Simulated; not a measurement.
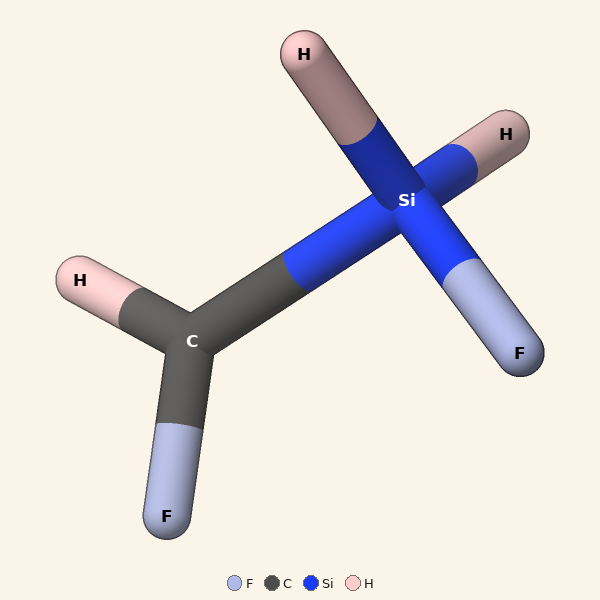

State: charge +1, singlet. The computed structure is the end point of a PBE0-D4/def2-TZVP optimisation. No frequency run is at hand to confirm it as a minimum. Properties computed with RKS PBE0-D4/def2-TZVPP.

**Give the HOMO energy (Kohn–Sham orbital) at this level.**

−16.02 eV.

**Estimate the dispersion correction.**

−7.0 kJ/mol.

**Estimate the HOMO–LUMO gap.**

5.42 eV.

The PBE0-D4/def2-TZVPP run behind this (7 atoms in its input) needed 2.2 s of wall time on 2 threads of Arm Neoverse V1. The host was shared, and the program was a development build.
